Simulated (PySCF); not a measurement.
# C$_{4}$H$_{13}$ClOSi$_{2}$: what the fields show

```yaml
atoms:
  - { symbol: C, position_ang: [-1.4422, -1.9766, 0.7386] }
  - { symbol: C, position_ang: [-1.7542, -0.5656, 0.2497] }
  - { symbol: Si, position_ang: [-0.2929, 0.2474, -0.6903] }
  - { symbol: Cl, position_ang: [-0.1140, -0.6936, -2.4716] }
  - { symbol: O, position_ang: [-0.7268, 1.7297, -1.2245] }
  - { symbol: C, position_ang: [-0.9513, 2.8901, -0.4842] }
  - { symbol: Si, position_ang: [1.6567, 0.3058, 0.5627] }
  - { symbol: C, position_ang: [2.7307, -1.2256, 0.2424] }
  - { symbol: H, position_ang: [-0.6064, -1.9648, 1.4356] }
  - { symbol: H, position_ang: [-1.1782, -2.6174, -0.0992] }
  - { symbol: H, position_ang: [-2.3026, -2.4111, 1.2441] }
  - { symbol: H, position_ang: [-2.6343, -0.6025, -0.3980] }
  - { symbol: H, position_ang: [-2.0302, 0.0509, 1.1089] }
  - { symbol: H, position_ang: [-1.1753, 3.6948, -1.1844] }
  - { symbol: H, position_ang: [-1.7957, 2.7590, 0.1958] }
  - { symbol: H, position_ang: [-0.0661, 3.1522, 0.1006] }
  - { symbol: H, position_ang: [1.3466, 0.3699, 2.0047] }
  - { symbol: H, position_ang: [2.4719, 1.5072, 0.3051] }
  - { symbol: H, position_ang: [2.1918, -2.1410, 0.4711] }
  - { symbol: H, position_ang: [3.0314, -1.2791, -0.8003] }
  - { symbol: H, position_ang: [3.6323, -1.2129, 0.8473] }
```

Geometry: GFN2-xTB.

All numbers below come from PySCF, PBE0/pcSseg-1, SCF density, gas phase, non-relativistic.

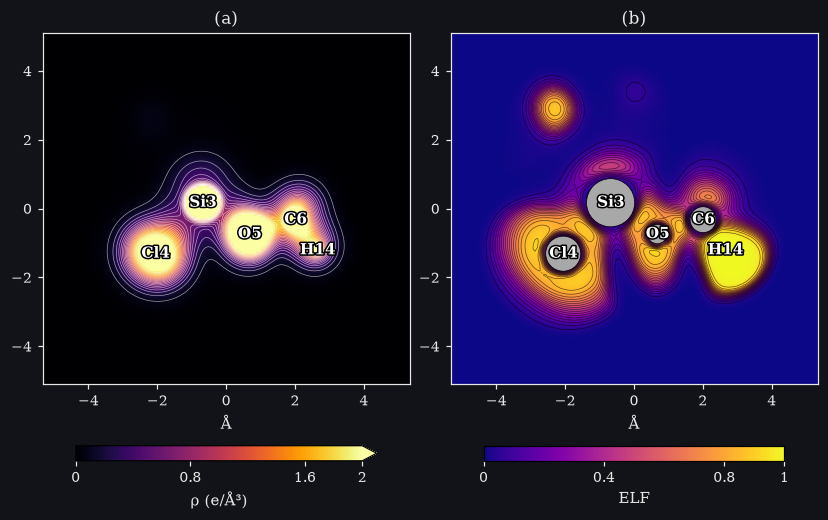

Figure 1. (a) total electron density; (b) electron localisation function on the plane of atoms O5, C6 and H14. Grey discs cover the atomic cores in the ELF map.

Q: Describe what can be read from this map.

A: The section cuts through Si, Cl, O, C and H sites.
C–O (1.39 Å): ρ is about 2.1 e/Å³ halfway, with its minimum of 1.8 e/Å³ about 0.5 Å from C; the ELF peaks at about 0.90 between the atoms: a shared but strongly polarised pair.
Si–O (1.63 Å): ρ is about 1.1 e/Å³ halfway; the ELF peaks at about 0.85 between the atoms; a polar covalent bond.
Si–Cl (2.02 Å): ρ is about 0.96 e/Å³ halfway; the ELF peaks at about 0.90 between the atoms, as expected for a polar covalent bond.
C–H (1.09 Å): ρ is about 2 e/Å³ halfway; the ELF climbs to about 1 towards the hydrogen, as it does in any bond to H: an ordinary covalent bond to hydrogen.
The ELF also peaks beside Cl4 and O5, away from the bonds: lone-pair regions.

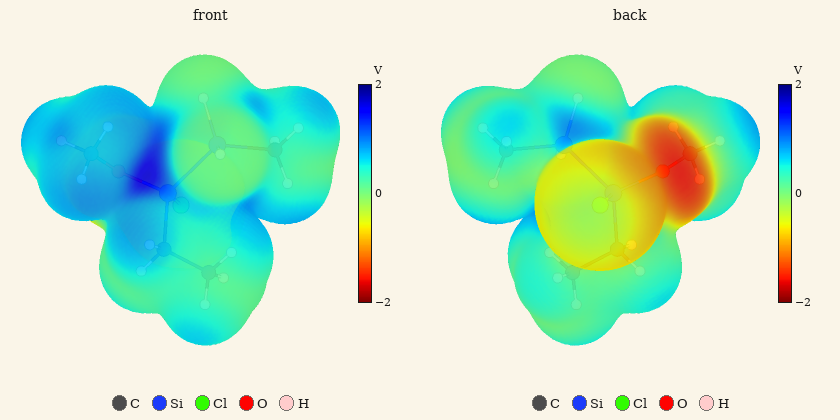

Figure 2. The molecular electrostatic potential painted on the density surface at 0.002 e/bohr³, seen from the front and from behind; red is negative and blue positive.

Q: Where is the surface potential most negative and most positive?

A: The most negative region (about −1.5 V, or −35 kcal/mol for a unit charge) lies over O5, the most positive (about +1.4 V, or +32 kcal/mol for a unit charge) over Si3 and Si7. O5 is a likely acceptor of a hydrogen bond.

Q: What dipole moment does the calculation give?

A: Its dipole moment is 2.46 D.

Cost: the PBE0/pcSseg-1 NMR shielding run behind this (21 atoms in its input) took 97 s of wall time on one thread of Arm Neoverse N1, with a peak memory of 1 GiB. The host was shared, so the time is rough.
